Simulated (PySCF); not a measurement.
## Electronic structure of C4H11NSi2 (SMILES C[C@H](C#N)C([SiH3])[SiH3]) in real space

The calculation's input:

```
{"job": {"kind": "uv", "xc": "PBE0", "basis": "def2-SVPD", "nstates": 8, "ntriplets": 3}, "charge": 0, "multiplicity": 1}
C     -1.485630    -1.161319     1.027709
C     -0.957073     0.166169     0.472693
C     -1.597465     0.432604    -0.791977
N     -2.113199     0.635574    -1.792544
C      0.574774     0.192792     0.321683
Si     1.174560     1.930478    -0.201325
Si     1.246211    -1.187296    -0.817424
H     -0.971100    -1.403062     1.955462
H     -1.318501    -1.967207     0.316451
H     -2.553693    -1.094601     1.229113
H     -1.260678     0.973904     1.155199
H      0.983258     0.008938     1.322537
H      0.621364     2.908809     0.743665
H      2.633968     1.954425    -0.116489
H      0.726275     2.241051    -1.554477
H      2.657053    -0.915506    -1.089368
H      1.158625    -2.485316    -0.137399
H      0.472492    -1.224119    -2.055166
```

Command:

```sh
OMP_NUM_THREADS=1 python probes_run.py task.json out
```

Geometry: GFN2-xTB.

Computed with PBE0/def2-SVPD, SCF density, gas phase in PySCF 2.14.0.

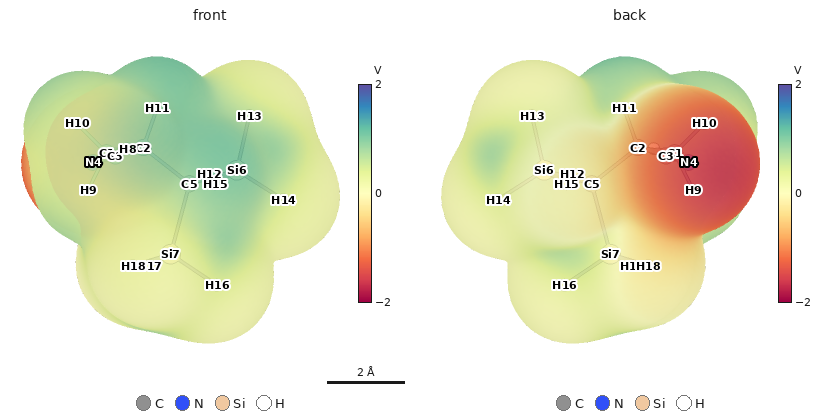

Figure 1. The molecular electrostatic potential painted on the density surface at 0.001 e/bohr³, seen from the front and from behind; the colour scale runs from red (negative) to blue (positive).

Which sites attract a positive test charge, and which a negative one?

A positive charge is drawn to the negative regions and a negative charge to the positive ones. The most negative region (about −1.7 V) lies over N4, the most positive (about +1.1 V) over H11 and H12. N4 is a likely acceptor of a hydrogen bond.

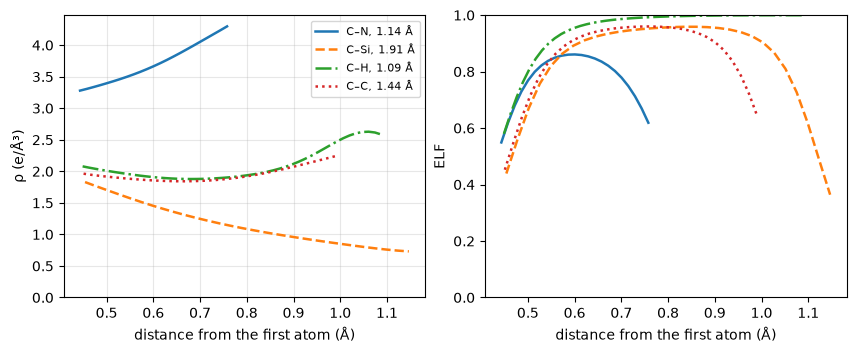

Figure 2. Electron density and electron localisation function along straight lines between neighbouring atoms. The curves leave out the atomic cores.

Compare the contacts.

C–N (1.14 Å): the density is about 3.6 e/Å³ at the midpoint; the ELF peaks at about 0.85 between the atoms; a multiple bond.
C–Si (1.91 Å): ρ at the midpoint is about 0.9 e/Å³; the ELF peaks at about 0.95 between the atoms, as expected for a shared electron pair.
C–H (1.09 Å): ρ is about 2 e/Å³ halfway; the ELF climbs to about 1 towards the hydrogen, as it does in any bond to H; a covalent bond by its length.
C–C (1.44 Å): the density is about 1.9 e/Å³ at the midpoint; the ELF peaks at about 0.95 between the atoms (a covalent bond).

Cost: the TDDFT PBE0/def2-SVPD run behind this (18 atoms in its input) took 88 s on one thread of Intel Xeon at 2.7 GHz, with a peak memory of 0.95 GiB. The host was shared with other jobs.
